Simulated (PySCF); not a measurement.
Run report: C7H9P, excited-state calculation

C7H9P, SMILES Cc1cpcc(C)c1, computed with TDDFT PBE0/def2-SVPD, vertical, gas phase, core orbitals frozen in the response (PySCF 2.14.0).

The geometry comes from this level: GFN2-xTB.

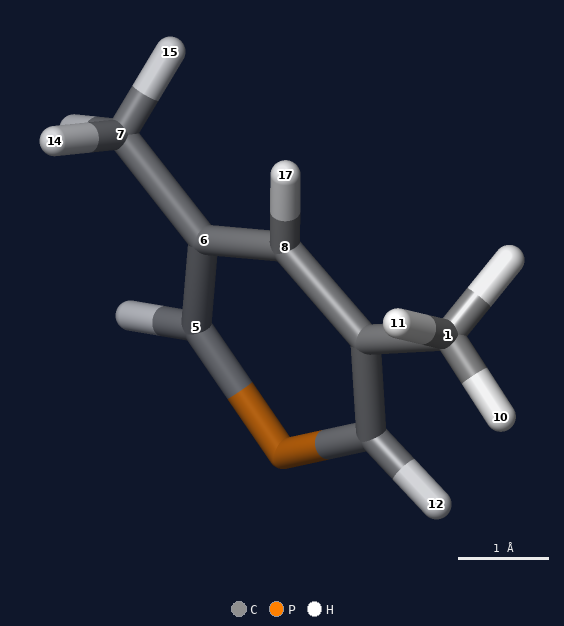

The input geometry (stick view, seen at a tilt; atoms are numbered from 1 in the order of the input). Bond lengths as drawn: C–C 1.38 to 1.50 Å, C–H 1.08 to 1.09 Å and C–P 1.73 Å.

Input
```
{"job": {"kind": "uv", "xc": "PBE0", "basis": "def2-SVPD", "nstates": 6, "ntriplets": 2}, "charge": 0, "multiplicity": 1}
C     -2.494837    -0.632320     0.264128
C     -1.220564     0.144307     0.092258
C     -1.266410     1.521490    -0.019863
P      0.097815     2.566422    -0.226809
C      1.377609     1.401434    -0.240066
C      1.226078     0.032677    -0.114895
C      2.436849    -0.855879    -0.132410
C     -0.021950    -0.557669     0.043406
H     -2.668259    -1.265041    -0.606088
H     -3.348247     0.030464     0.383464
H     -2.429847    -1.278137     1.138571
H     -2.234588     2.006283     0.023191
H      2.379826     1.796124    -0.358949
H      2.621459    -1.252545     0.866147
H      2.280402    -1.698703    -0.803358
H      3.321364    -0.311535    -0.453148
H     -0.063700    -1.635342     0.134512
```

The first line tells a small driver script what to run in PySCF; the rest is the geometry in Å.

Hardware: 1 CPU thread, shared host.

Run as:
```bash
OMP_NUM_THREADS=1 python <driver script> task.json out
```

The program's output
```
coarse grid: 14808 points
cycle   1  E = -612.6416460355  dE =  1.101e+00  |g| = 3.951e-01  |ddm| = 1.302e+01
cycle   2  E = -612.6246090313  dE =  1.704e-02  |g| = 4.637e-01  |ddm| = 3.488e+00
cycle   3  E = -612.6840755880  dE = -5.947e-02  |g| = 8.495e-02  |ddm| = 1.592e+00
cycle   4  E = -612.6862761835  dE = -2.201e-03  |g| = 2.995e-02  |ddm| = 5.316e-01
cycle   5  E = -612.6865011590  dE = -2.250e-04  |g| = 1.332e-02  |ddm| = 1.315e-01
cycle   6  E = -612.6865472326  dE = -4.607e-05  |g| = 2.246e-03  |ddm| = 3.690e-02
cycle   7  E = -612.6865487855  dE = -1.553e-06  |g| = 4.308e-04  |ddm| = 1.271e-02
final grid: 138736 points
cycle   8  E = -612.7650222625  dE = -3.514e-05  |g| = 9.097e-03  |ddm| = 2.534e-01
cycle   9  E = -612.7649909961  dE =  3.127e-05  |g| = 1.330e-02  |ddm| = 7.274e-02
cycle  10  E = -612.7650451074  dE = -5.411e-05  |g| = 1.894e-03  |ddm| = 5.429e-02
cycle  11  E = -612.7650462278  dE = -1.120e-06  |g| = 3.255e-04  |ddm| = 8.471e-03
cycle  12  E = -612.7650462520  dE = -2.424e-08  |g| = 1.352e-04  |ddm| = 1.284e-03
cycle  13  E = -612.7650462565  dE = -4.479e-09  |g| = 2.884e-05  |ddm| = 5.011e-04
cycle  14  E = -612.7650462567  dE = -2.411e-10  |g| = 1.128e-05  |ddm| = 2.217e-04
```

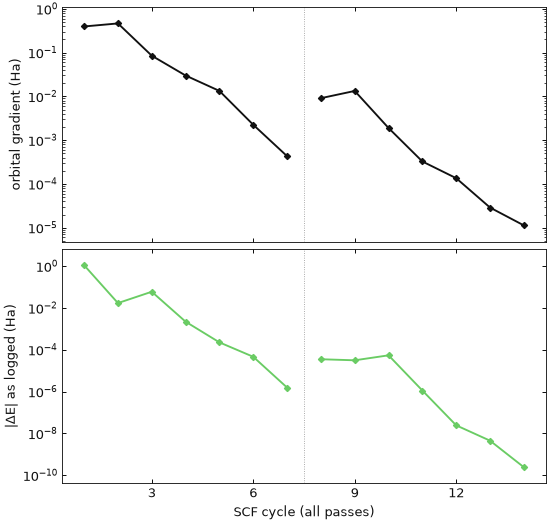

Convergence of the self-consistent field: orbital gradient and size of the energy change against the SCF cycle. The dotted line marks the change from a coarse to the final integration grid. The first 7 cycles use a coarse grid, the final grid takes over at cycle 8, and the field converges after 14 cycles in all.

```
converged SCF energy = -612.7650462567

Static polarisability (au): isotropic 106.353, principal 68.182 125.369 125.508

Singlet excitations
state   eV       nm        f      main configurations
  1   4.7395    261.6   0.00196   H-1->L 0.64, H->L+1 0.36
  2   4.8936    253.4   0.01753   H-2->L 0.99
  3   5.0791    244.1   0.09780   H->L 0.88, H-1->L+1 0.10
  4   5.5696    222.6   0.00000   H-2->L+1 0.99
  5   5.9516    208.3   0.34021   H->L+1 0.58, H-1->L 0.33
  6   6.2157    199.5   0.00004   H-3->L 0.99

Triplet excitations (Tamm-Dancoff, eV): 3.1569 3.9537
```

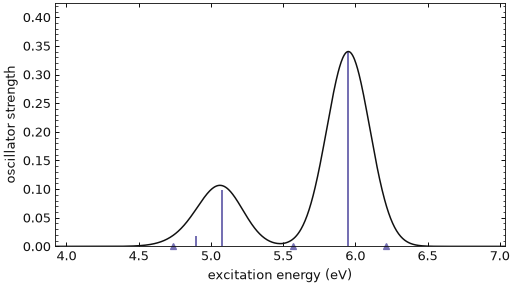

Computed excitations as sticks (degenerate states added up, dark ones marked on the axis), with a Gaussian envelope of 0.35 eV full width at half maximum, scaled to the tallest. Of the 6 states the lowest lies at 4.74 eV (f = 0.002); the strongest line is at 5.95 eV, or 208 nm (f = 0.340).

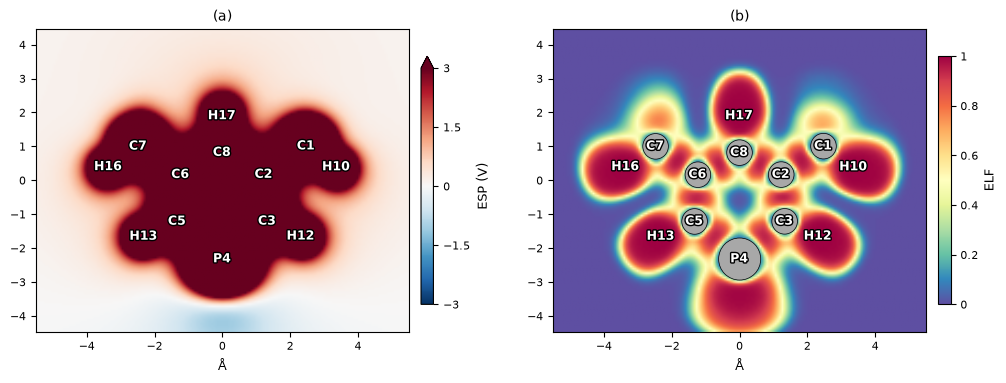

(a) electrostatic potential; (b) ELF on the plane of atoms P4, C5 and C6. Grey discs, where drawn, cover atomic cores. The section cuts through C, P and H sites. C–C (1.38 Å): the ELF peaks at about 0.95 between the atoms, which marks a covalent bond. C–P (1.73 Å): the ELF peaks at about 0.95 between the atoms, which marks localised, shared-pair bonding. C–C (1.50 Å): the ELF peaks at about 0.95 between the atoms, which marks a shared electron pair.

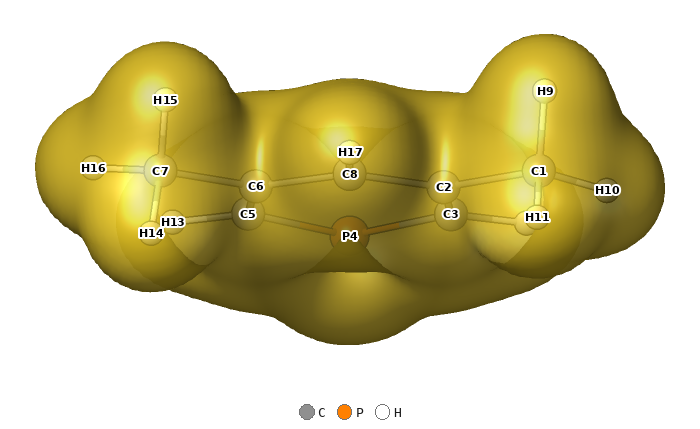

Isosurface of the electron density at 0.1 e/Å³ (yellow), seen from the side. At this value the surface is in one piece. On the grid the lowest density along these lines, outside the cores, is 2.1 e/Å³ (C–C, 1.38 Å), 1.2 e/Å³ (C–P, 1.73 Å), 1.9 e/Å³ (C–H, 1.08 Å) and 1.7 e/Å³ (C–C, 1.50 Å).

Key numbers

- outcome: converged
- total energy: −612.765046 hartree
- HOMO: −6.89 eV
- LUMO: −1.36 eV
- dipole moment: 2.23 D
- mean polarisability: 106.35 a.u.
- lowest singlet excitation: 4.74 eV
- wall time: 47 s
- peak memory: 1 GiB

Hardware: one thread of Arm Neoverse V1. The machine was shared with other jobs.
